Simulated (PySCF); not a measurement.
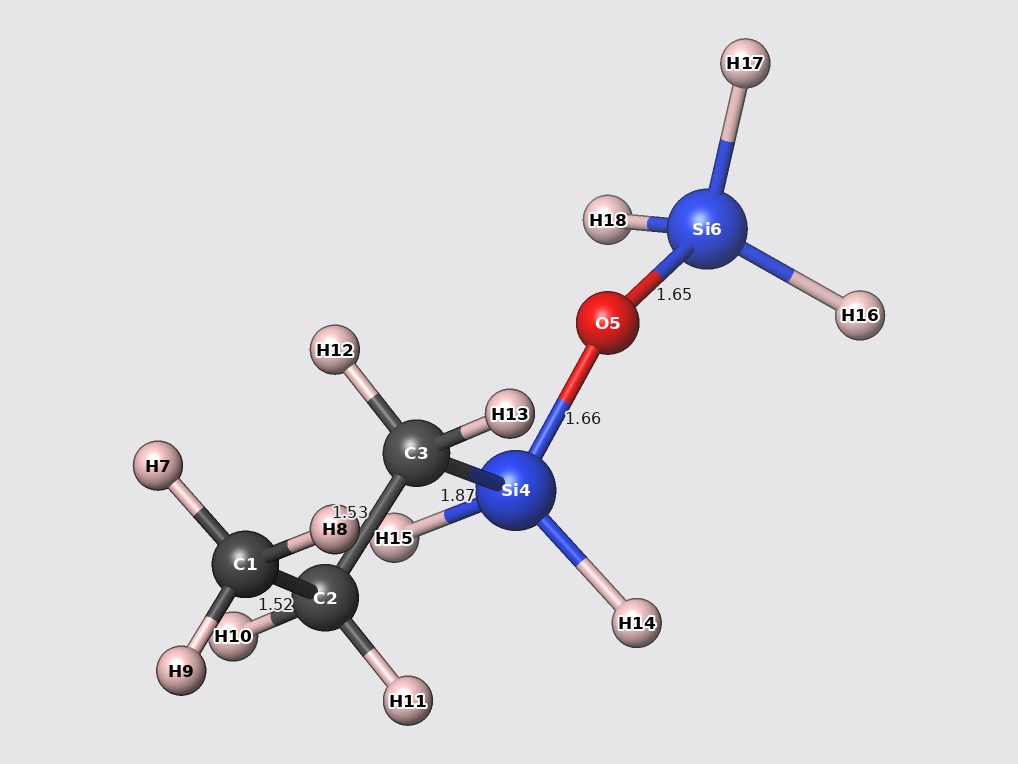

The numbers beside the sticks are distances in Å. Sticks don't show bond order. The computed structure is the end point of a PBE0-D3(BJ)/def2-SVP optimisation. No frequency run is at hand to confirm it as a minimum.

Which of the marked bonds are single, double, triple or aromatic?

Answer. C1–C2 single; C2–C3 single; C3–Si4 single; Si4–O5 single; O5–Si6 single.

Give the structure as SMILES.

Answer. CCC[SiH2]O[SiH3]

The PBE0-D3(BJ)/def2-SVP geometry optimisation behind this (18 atoms in its input) took 86 s of wall time on one thread of Arm Neoverse V2, with a peak memory of 0.57 GiB. The host was shared, so the time is rough.
